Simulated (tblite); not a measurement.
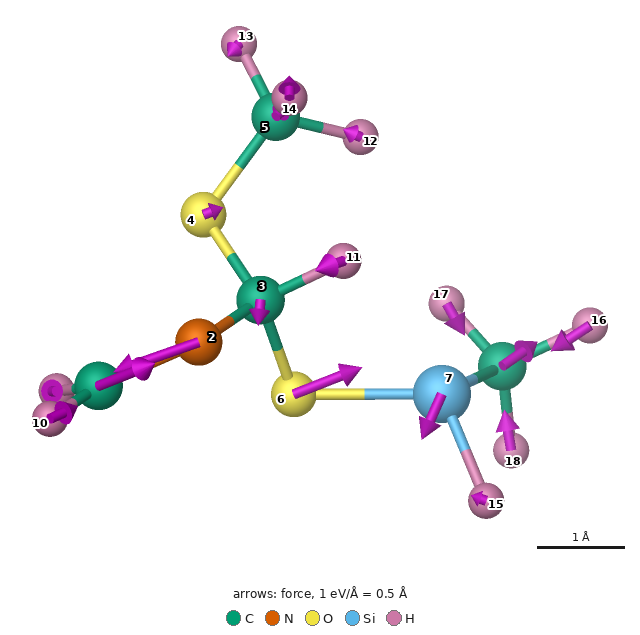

Starting geometry of C4H10NO2Si (multiplicity 2) with the computed forces as purple arrows. A ball-and-stick model, seen at a tilt.

These are results of tblite, GFN2-xTB geometry optimisation, gas phase, not measurements. 

### What follows when this structure is relaxed?

It isn't relaxed: the largest force vector, on the N atom, is 2.11 eV/Å. The final displacements have little in common with the starting forces (cosine between the two patterns 0.27). Over 185 geometry steps the energy falls by 25.7 kcal/mol. An H atom moves most after the best rigid fit: 1.60 Å. Largest moves by element: H 1.60 Å, O 1.33 Å, N 0.81 Å, C 0.51 Å, Si 0.35 Å. Among the contacts that change: O–Si 1.720 → 1.645 Å, C–H 1.124 → 1.084 Å, C–O 1.399 → 1.368 Å, C–N 1.281 → 1.253 Å. Among the angles between lasting bonds that change: C–O–Si 104.6° → 126.2°, C–O–C 105.7° → 113.5°, O–Si–C 109.7° → 102.1°. Among other motions, groups turn about O–Si by about 80°, C–O by about 60°, C–N by about 60°. The run took 1.1 s on 1 thread of Arm Neoverse V2, with other jobs on the host.
